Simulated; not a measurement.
# Cr on the Al site in AlP: how the atoms around it move

Cr on the Al site in AlP, a crystal with space group F4̄3m: neutral, in a supercell of 64 atoms whose total spin moment was set to 3 μB. The atoms were relaxed with PBE.

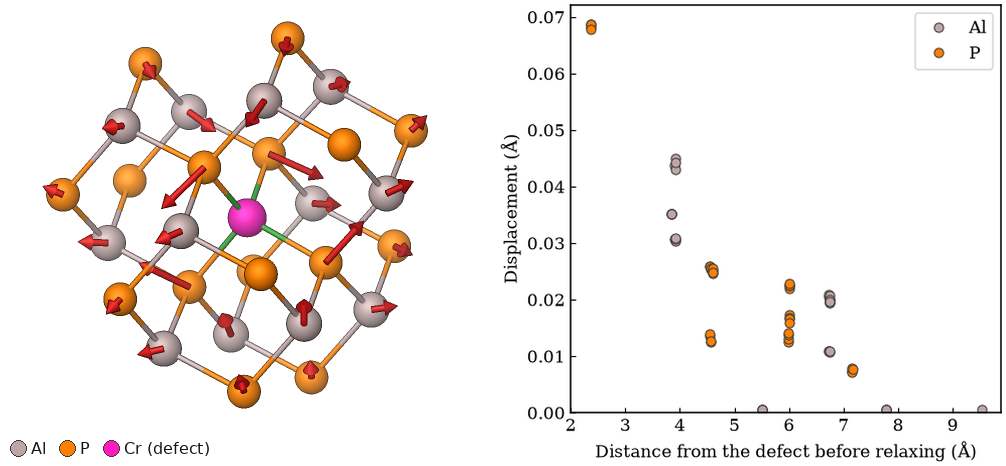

Left: the surroundings of the defect before relaxing, with arrows 22 times as long as the displacements. Right: how far each other atom moves.

The nearest neighbours of the Cr atom are four P. Their distance from it stays at 2.37 Å. Most of their motion is sideways. The largest displacement of another atom is 0.07 Å; beyond 5.5 Å, half the shortest distance between a defect and its periodic image, no atom moves by more than 0.03 Å.

Measured cost: 54 s on 4 threads of Arm Neoverse V2, shared host (relaxation of atoms, from a saved state, PBE, spin-polarised, Al31CrP32, 64 atoms, k-mesh 1×1×1, cutoff 420 eV). The earlier runs whose files it reads are not counted.
